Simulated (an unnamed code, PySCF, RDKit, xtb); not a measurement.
# C3H7BZn: from the formula to a structure, part 3 of 3

Task: start from the formula C3H7BZn, draw up candidate structures, narrow them down in stages, and characterise the one that lies lowest at 298.15 K.

xtb, the unnamed code and PySCF; isolated molecules. Earlier steps stand in the parts before.

## (15) Electronic excitations (TD-CAM-B3LYP/def2-SVPD)

An in-house driver calls PySCF's response routines at TD-CAM-B3LYP/def2-SVPD; it has no typed input.

Standard output:

```text
coarse grid: 45464 points
cycle   1  E = -1922.3539179596  dE = -1.715e-02  |g| = 4.873e-01  |ddm| = 5.774e+00
cycle   2  E = -1922.3481172514  dE =  5.801e-03  |g| = 5.784e-01  |ddm| = 2.579e+00
cycle   3  E = -1922.4080365187  dE = -5.992e-02  |g| = 4.401e-02  |ddm| = 1.371e+00
cycle   4  E = -1922.4082906173  dE = -2.541e-04  |g| = 2.668e-02  |ddm| = 1.070e-01
cycle   5  E = -1922.4084506613  dE = -1.600e-04  |g| = 2.916e-03  |ddm| = 6.795e-02
cycle   6  E = -1922.4084530272  dE = -2.366e-06  |g| = 6.951e-04  |ddm| = 1.065e-02
final grid: 95480 points
cycle   7  E = -1922.4084128334  dE = -2.466e-07  |g| = 5.177e-04  |ddm| = 5.962e-03
cycle   8  E = -1922.4084128689  dE = -3.545e-08  |g| = 4.037e-04  |ddm| = 2.295e-03
cycle   9  E = -1922.4084129116  dE = -4.267e-08  |g| = 7.539e-05  |ddm| = 1.072e-03
cycle  10  E = -1922.4084129134  dE = -1.847e-09  |g| = 3.134e-05  |ddm| = 2.047e-04
cycle  11  E = -1922.4084129139  dE = -5.034e-10  |g| = 1.032e-05  |ddm| = 1.284e-04
converged SCF energy = -1922.4084129139

Static polarisability (au): isotropic 101.937, principal 76.003 88.071 141.738

Singlet excitations
state   eV       nm        f      main configurations
  1   3.9841    311.2   0.50668   H->L 0.95
  2   5.1014    243.0   0.18333   H->L+1 0.97
  3   5.2580    235.8   0.28362   H->L+2 0.86
  4   5.3672    231.0   0.00899   H-2->L 0.57, H-3->L 0.30
  5   5.4174    228.9   0.01780   H-3->L 0.48, H-2->L 0.37, H-1->L 0.10
  6   5.8317    212.6   0.21209   H-1->L 0.73, H-3->L 0.16
  7   6.4821    191.3   0.16686   H->L+3 0.83, H->L+4 0.09
  8   6.7244    184.4   0.07767   H->L+4 0.85

Triplet excitations (Tamm-Dancoff, eV): 2.2780 3.7243 3.9703
```

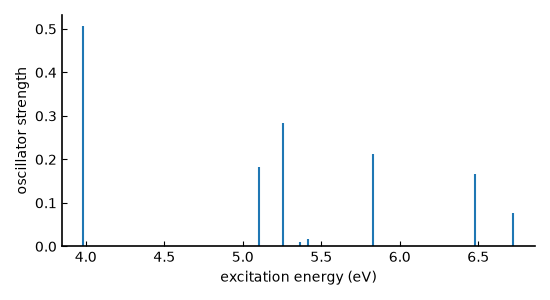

Vertical excitations as sticks.

The roots found:

```csv
excited state,energy (eV),strength
1,3.984,0.5067
2,5.101,0.1833
3,5.258,0.2836
4,5.367,0.0090
5,5.417,0.0178
6,5.832,0.2121
7,6.482,0.1669
8,6.724,0.0777
```

## (16) NMR shieldings (GIAO PBE0/pcSseg-1)

An in-house driver calls PySCF's response routines at GIAO PBE0/pcSseg-1; it has no typed input.

Standard output:

```text
coarse grid: 45464 points
cycle   1  E = -1921.9490105706  dE = -9.681e-02  |g| = 9.778e-01  |ddm| = 3.042e+00
cycle   2  E = -1921.7383948331  dE =  2.106e-01  |g| = 1.693e+00  |ddm| = 2.006e+00
cycle   3  E = -1922.0903244977  dE = -3.519e-01  |g| = 1.093e-01  |ddm| = 1.117e+00
cycle   4  E = -1922.0917621153  dE = -1.438e-03  |g| = 8.083e-02  |ddm| = 2.137e-01
cycle   5  E = -1922.0935321989  dE = -1.770e-03  |g| = 1.085e-02  |ddm| = 9.352e-02
cycle   6  E = -1922.0935459875  dE = -1.379e-05  |g| = 4.912e-03  |ddm| = 1.410e-02
cycle   7  E = -1922.0935516669  dE = -5.679e-06  |g| = 1.804e-03  |ddm| = 4.975e-03
final grid: 95480 points
cycle   8  E = -1922.0935292241  dE =  1.579e-06  |g| = 3.222e-03  |ddm| = 4.254e-03
cycle   9  E = -1922.0935235639  dE =  5.660e-06  |g| = 5.898e-03  |ddm| = 6.776e-03
cycle  10  E = -1922.0935316686  dE = -8.105e-06  |g| = 1.178e-04  |ddm| = 4.322e-03
cycle  11  E = -1922.0935316717  dE = -3.106e-09  |g| = 1.399e-05  |ddm| = 1.400e-04
cycle  12  E = -1922.0935316718  dE = -5.184e-11  |g| = 4.904e-06  |ddm| = 1.929e-05
converged SCF energy = -1922.0935316718

GIAO shielding tensors (ppm)
atom      isotropic    diamagn.    paramagn.     s11        s22        s33       span
  0 C       44.792     253.555    -208.763    -76.084     44.573    165.887    241.970
  1 C       26.991     258.187    -231.196   -106.173     16.578    170.567    276.740
  2 C      177.316     252.142     -74.827    159.420    177.279    195.247     35.827
  3 B       70.370     187.438    -117.068     18.261     62.290    130.559    112.298
  4 Zn    2420.954    2520.043     -99.089   2362.393   2411.772   2488.698    126.305
  5 H       25.345      27.835      -2.490     22.572     24.846     28.618      6.046
  6 H       25.082      31.864      -6.782     21.403     24.293     29.551      8.148
  7 H       24.159      30.323      -6.164     19.890     24.609     27.979      8.089
  8 H       30.048      30.834      -0.786     27.105     28.532     34.508      7.403
  9 H       30.874      32.101      -1.227     26.742     27.835     38.044     11.302
 10 H       30.349      30.498      -0.149     26.736     29.065     35.247      8.511
 11 H       25.661      28.567      -2.906     21.520     25.915     29.548      8.027
```

Isotropic shieldings (absolute, not shifts):

```csv
atoms,shielding (ppm)
C1,44.8
C2,27.0
C3,177.3
B4,70.4
Zn5,2421.0
H6,25.35
H7,25.08
H8,24.16
H9,30.05
H10,30.87
H11,30.35
H12,25.66
```

## (17) The cation at the same geometry (PBE0/def2-SVPD)

input.yaml

```yaml
crystal:
  periodic: [false, false, false]
  atoms:
    - {symbol: C, position_ang: [-2.638992, -1.157568, 0.680498]}
    - {symbol: C, position_ang: [-1.529542, -0.962268, 1.419362]}
    - {symbol: C, position_ang: [-0.637531, 1.217893, -0.014461]}
    - {symbol: B, position_ang: [-0.476059, 0.164334, 1.159959]}
    - {symbol: Zn, position_ang: [-0.965545, 1.275495, 3.048611]}
    - {symbol: H, position_ang: [-3.296797, -2.013301, 0.824472]}
    - {symbol: H, position_ang: [-2.925971, -0.470565, -0.113398]}
    - {symbol: H, position_ang: [-1.321947, -1.710801, 2.188987]}
    - {symbol: H, position_ang: [-1.661925, 1.555062, -0.211185]}
    - {symbol: H, position_ang: [-0.301194, 0.699382, -0.929117]}
    - {symbol: H, position_ang: [0.000676, 2.103622, 0.077760]}
    - {symbol: H, position_ang: [0.636984, -0.051870, 1.571141]}
basis:
  gaussian:
    orbitals: def2-SVPD
magnetization:
  spin_polarized: true
  initial_magnetization: 1
total_charge: 1
hamiltonian:
  xc: pbe0
```

Command:

```bash
$ dft run input.yaml --threads 2 --pin off --max-ram 4350MiB --events-out events.jsonl --progress --plain --runs-dir runs
```

Standard output, cut to the lines that bear on the results:

```text
Warning: RAYON_NUM_THREADS=2 ignored (pool sized by the plan → 2); use --threads N
[... 2 set-up lines as earlier in the session ...]
[...]
1545 factors; their error is unknown
[...]
mean field -52291.16960119 eV, -1921.6650386158 hartree, gradient 1.8e-5 eV, S^2 0.773079; 0 other end points of the search recorded, 0 dependent functions left out
reference -52291.16964623 eV, -1921.6650402710 hartree; 30, 29 occupied and 140, 141 virtual orbitals, 1545 factors
Total energy: -52291.16964623 eV, -1921.6650402710 hartree
```

It took 7.8 s on 2 threads of Arm Neoverse V2, shared host; peak memory 0.6 GiB.

Difference from the parent: 8.11 eV.

## (18) The anion at the same geometry (PBE0/def2-SVPD)

input.yaml, as its differences from that of step 17:

```diff
@@ -18,2 +18,3 @@
     orbitals: def2-SVPD
+total_charge: -1
 magnetization:
@@ -21,4 +22,5 @@
   initial_magnetization: 1
-total_charge: 1
 hamiltonian:
-  xc: pbe0
+  xc: {name: PBE0}
+scf:
+  lower_state_search: "off"
```

Command:

```bash
$ dft run input.yaml --threads 2 --pin off --max-ram 4350MiB --events-out events.jsonl --progress --plain --runs-dir runs
```

Standard output, cut to the lines that bear on the results:

```text
Warning: RAYON_NUM_THREADS=2 ignored (pool sized by the plan → 2); use --threads N
[... 2 set-up lines as earlier in the session ...]
[...]
1545 factors; their error is unknown
[...]
mean field -52299.90708627 eV, -1921.9861352702 hartree, gradient 7.2e-6 eV, S^2 0.767149; 0 other end points of the search recorded, 0 dependent functions left out
reference -52299.90712690 eV, -1921.9861367632 hartree; 31, 30 occupied and 139, 140 virtual orbitals, 1545 factors
Total energy: -52299.90712690 eV, -1921.9861367632 hartree
Checks for a lower state left out: stability, starts, cluster_reference, orbital_swaps, neighbouring_geometries, increment
```

Run time: 5.4 s. Hardware: 2 threads of Arm Neoverse V2, shared host; peak memory 0.54 GiB.

Parent less the species with the added electron: 0.63 eV.

## (19) The triplet at the same geometry (PBE0/def2-SVPD)

input.yaml, as its differences from that of step 18:

```diff
@@ -16,11 +16,4 @@
 basis:
-  gaussian:
-    orbitals: def2-SVPD
-total_charge: -1
-magnetization:
-  spin_polarized: true
-  initial_magnetization: 1
-hamiltonian:
-  xc: {name: PBE0}
-scf:
-  lower_state_search: "off"
+  gaussian: {orbitals: def2-SVPD}
+magnetization: {spin_polarized: true, initial_magnetization: 2}
+hamiltonian: {xc: {name: PBE0}}
```

Command:

```bash
$ dft run input.yaml --threads 2 --pin off --max-ram 4350MiB --events-out events.jsonl --progress --plain --runs-dir runs
```

Standard output, cut to the lines that bear on the results:

```text
Warning: RAYON_NUM_THREADS=2 ignored (pool sized by the plan → 2); use --threads N
[... 2 set-up lines as earlier in the session ...]
[...]
1545 factors; their error is unknown
[...]
mean field -52297.12374513 eV, -1921.8838493698 hartree, gradient 7.8e-6 eV, S^2 2.018550; 2 other end points of the search recorded, 0 dependent functions left out
reference -52297.12378599 eV, -1921.8838508713 hartree; 31, 29 occupied and 139, 141 virtual orbitals, 1545 factors
Total energy: -52297.12378599 eV, -1921.8838508713 hartree
```

It took 8.7 s on 2 threads of Arm Neoverse V2, shared host; peak memory 0.61 GiB.

It lies 2.16 eV above the singlet.

## (20) What came out

The summary covers parts 1 to 3.

```
                                               quantity                                                                       value
                                 lowest structure found                                     [CH2][CH][BH]([CH3])[Zn] ‡, singlet, C1
                                          next finalist                 [CH3][CH][CH][BH2][Zn] ‡, singlet, 4.0 kcal/mol higher in G
              share at equilibrium, among the finalists                                                                      99.8 %
                                                 funnel  149 starts, 100 minima at GFN2-xTB, 19 screening runs, 6 relaxed, 4 ranked
harmonic wavenumbers, lowest and highest (B3LYP/6-31G*)                                                            73 and 3221 cm⁻¹
                    rotational constants, same geometry                                               0.1568, 0.06496, 0.05109 cm⁻¹
                         dipole moment (PBE0/def2-SVPD)                                                                      1.43 D
                           HOMO energy (PBE0/def2-SVPD)                                                                    -6.27 eV
                           LUMO energy (PBE0/def2-SVPD)                                                                    -2.14 eV
                         HOMO–LUMO gap (PBE0/def2-SVPD)                                                                     4.14 eV
             lowest excitation (TD-CAM-B3LYP/def2-SVPD)                                                         3.98 eV (f = 0.507)
    lowest triplet excitation, same level, Tamm-Dancoff                                                                     2.28 eV
                             vertical ionisation energy                                                                     8.11 eV
                             vertical electron affinity                                                                     0.63 eV
                          vertical triplet less singlet                                                                    +2.16 eV
```

In words: The search ends on `[CH2][CH][BH]([CH3])[Zn]` ‡. Among the finalists first place is clear (4.0 kcal/mol); structures outside the list aren't covered. r2SCAN-D4/def2-SVP, B3LYP/6-31G*, HF/def2-SVP and MP2/def2-SVP already put its bonding pattern lowest among the structures in one piece; GFN2-xTB favours the singlet [Zn][BH2][CH]1[CH2][CH2]1 ‡ (c528b, not a finalist); HF/STO-3G favours the singlet [Zn][BH]1[CH2][CH2][CH2]1 ‡ (c039a, not a finalist). 21 minima inside the window were never screened. The search is not exhaustive (a finite list of starts, one conformer a finalist), so a lower isomer can't be ruled out. Patterns outside the rules of the enumeration were met only by chance.

‡ marks the bonded skeleton alone, with all bonds drawn single: no Lewis structure was assigned that passes a check against the bond lengths.
